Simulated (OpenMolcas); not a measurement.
# SiH3Br (SMILES [SiH3]Br) at CCSD[T]/cc-pVDZ-DK (DKH8, electric field -0.001 a.u., field axis z)

Aim: the vertical ionisation energy of SiH3Br at CCSD[T]/cc-pVDZ-DK (DKH8, electric field -0.001 a.u., field axis z), from 2 runs. 

Program for the calculation: OpenMolcas 26.06.

## Step 1: Starting point

The species is SiH3Br (5 atoms), meant as a singlet with charge 0. SMILES: `[SiH3]Br`. The shape is that of a GFN2-xTB optimisation.

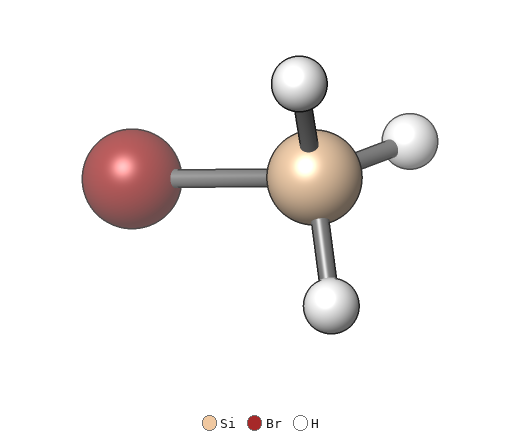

The structure, seen from a chosen angle (silicon light orange, bromine red, hydrogen white).

## Step 2: The energy at CCSD[T]/cc-pVDZ-DK (DKH8, electric field -0.001 a.u., field axis z)

Contents of job.input:

```
&GATEWAY
Coord
5
bohr
Si    -0.35209377     0.13447291    -0.10578687
Br     3.41284538    -1.30005598     1.00331229
H     -1.95099105    -0.21726181     2.10099751
H     -1.12882790    -1.39652650    -2.24987013
H      0.01906734     2.77939029    -0.74865280
Basis=cc-pVDZ-DK
Group=NoSym
&SEWARD
Relativistic=R08O02
Expert
&FFPT
Dipole
Z 0.001
&SCF
PrOrbitals=0
&RASSCF
FileOrb=$Project.ScfOrb
Spin=1
Nactel=0 0 0
Inactive=26
Ras2=0
OutOrbitals=Canonical
OrbListing=Nothing
&MOTRA
JobIph
Frozen=14
&CCSDT
CCT
Triples=1
Iterations=50
Extrapolation=5 4
```

The run is started by

```
export MOLCAS_MEM=1860
pymolcas job.input > job.log
```

What it wrote:

```text
--- Start Module: gateway ---
[...]
--- Stop Module: gateway /rc=_RC_ALL_IS_WELL_ ---
[...]
 ###    WARNING:  EXPERT option is ON!                                       ###
 ###############################################################################
               SEWARD will generate:
[...]
      Basis functions           60
[...]
       Convergence after   9 Iterations
[...]
::    Total SCF energy                              -2895.7154621498
[...]
      Total spin, S                                     0.0000000000
[...]
      Number of active orbitals                  0
[...]
      Spin quantum number                      0.0
[...]
      Active orbitals                            0
[...]
      Number of CSFs                             1
[...]
      Number of root(s) required                 1
[...]
      Convergence after  4 iterations
[...]
      Natural orbitals and occupation numbers for root  1
      ************************************************************************************************************************
      *                                                    Final results                                                     *
      ************************************************************************************************************************
[...]
::    RASSCF root number  1 Total energy:  -2895.71546215
[...]
      Total electronic charge=   52.000000
      Total            charge=   -0.000000
[...]
      Dipole Moment (debye):
      Origin of the operator (angstrom)=    1.2344   -0.4702    0.3626
                   X= -1.7921E+00               Y=  6.8349E-01               Z= -6.1260E-01           Total=  2.0135E+00
      Quadrupole Moment (debye*angstrom):
[...]
--- Start Module: motra ---
[...]
      *** WARNING: Default frozen orbitals is overwritten by user input.
      *** Default values:  16
[...]
--- Stop Module: motra /rc=_RC_ALL_IS_WELL_ ---
--- Start Module: ccsdt ---
[...]
      Convergence after                    12  Iterations
      Total energy (diff) :   -2895.98065804      -0.00000007
[...]
       CCSD     =     -2895.9806580397403
[...]
--- Stop Module: ccsdt /rc=_RC_ALL_IS_WELL_ ---
[...]
```

It took 6 s on 1 thread of Intel Xeon 6975P-C (Granite Rapids), shared host; peak memory 0.41 GiB.

## Step 3: The doublet cation, same level

Contents of job.input:

```
* BrH3Si CCSD[T]

&GATEWAY
 Coord
 5
 bohr
 Si    -0.35209377     0.13447291    -0.10578687
 Br     3.41284538    -1.30005598     1.00331229
 H     -1.95099105    -0.21726181     2.10099751
 H     -1.12882790    -1.39652650    -2.24987013
 H      0.01906734     2.77939029    -0.74865280
 Basis=cc-pVDZ-DK
 Group=NoSym

&SEWARD
 Relativistic=R08O02
 Expert

&FFPT
 Dipole
 Z 0.001

&SCF
 UHF
 Charge=1
 Spin=2
 PrOrbitals=0

&RASSCF
 FileOrb=$Project.UnaOrb
 Spin=2
 Nactel=1 0 0
 Inactive=25
 Ras2=1
 OutOrbitals=Canonical
 OrbListing=Nothing

&MOTRA
 JobIph
 Frozen=14

&CCSDT
 CCT
 Triples=1
 Iterations=50
 Extrapolation=5 4
```

The run is started by

```
export MOLCAS_MEM=1860
pymolcas job.input > job.log
```

What it wrote:

```text
--- Start Module: gateway ---
[...]
--- Stop Module: gateway /rc=_RC_ALL_IS_WELL_ ---
[...]
 ###    WARNING:  EXPERT option is ON!                                       ###
 ###############################################################################
               SEWARD will generate:
[...]
      Basis functions           60
[...]
       Convergence after  21 Iterations
[...]
::    Total SCF energy                              -2895.3481871794
[...]
      Total spin, S                                     0.5037557064
[...]
      Number of active orbitals                  1
[...]
      Spin quantum number                      0.5
[...]
      Active orbitals                            1
[...]
      Number of CSFs                             1
[...]
      Number of root(s) required                 1
[...]
      Convergence after  9 iterations
[...]
      printout of CI-coefficients larger than  0.05 for root  1
      energy=   -2895.344408
      conf/sym  1     Coeff  Weight
             1  u   1.00000 1.00000
      Natural orbitals and occupation numbers for root  1
      sym 1:   1.000000
      ************************************************************************************************************************
      *                                                    Final results                                                     *
[...]
::    RASSCF root number  1 Total energy:  -2895.34440785
[...]
      Total electronic charge=   51.000000
      Total            charge=    1.000000
[...]
      Dipole Moment (debye):
      Origin of the operator (angstrom)=    1.2344   -0.4702    0.3626
                   X= -1.7880E+00               Y=  6.6667E-01               Z= -6.9459E-01           Total=  2.0307E+00
      Center of Charge (angstrom)
[...]
--- Start Module: motra ---
[...]
      *** WARNING: Default frozen orbitals is overwritten by user input.
      *** Default values:  16
[...]
--- Stop Module: motra /rc=_RC_ALL_IS_WELL_ ---
--- Start Module: ccsdt ---
[...]
      Convergence after                    14  Iterations
      Total energy (diff) :   -2895.59118690      -0.00000000
[...]
       CCSD     =     -2895.5911869021452
[...]
--- Stop Module: ccsdt /rc=_RC_ALL_IS_WELL_ ---
[...]
```

Wall time 7.2 s (1 thread of Intel Xeon 6975P-C (Granite Rapids), shared host); peak memory 0.41 GiB.

## Step 4: Outcome

At CCSD[T]/cc-pVDZ-DK (DKH8, electric field -0.001 a.u., field axis z), 14 core orbitals frozen:

| quantity | value |
| --- | --- |
| singlet SiH3Br: total energy | -2895.98607 Eh |
| singlet SiH3Br: dipole moment (mean-field density) | 2.01 D |
| singlet SiH3Br: HOMO–LUMO gap (Hartree–Fock orbitals) | 14.38 eV |
| singlet SiH3Br: correlation energy (14 core orbitals frozen) | -270.6 mEh |
| doublet cation: total energy | -2895.59668 Eh |
| vertical ionisation energy (to the doublet cation) | 10.596 eV |

**Reading.** The vertical ionisation energy comes to 10.60 eV (244 kcal/mol).
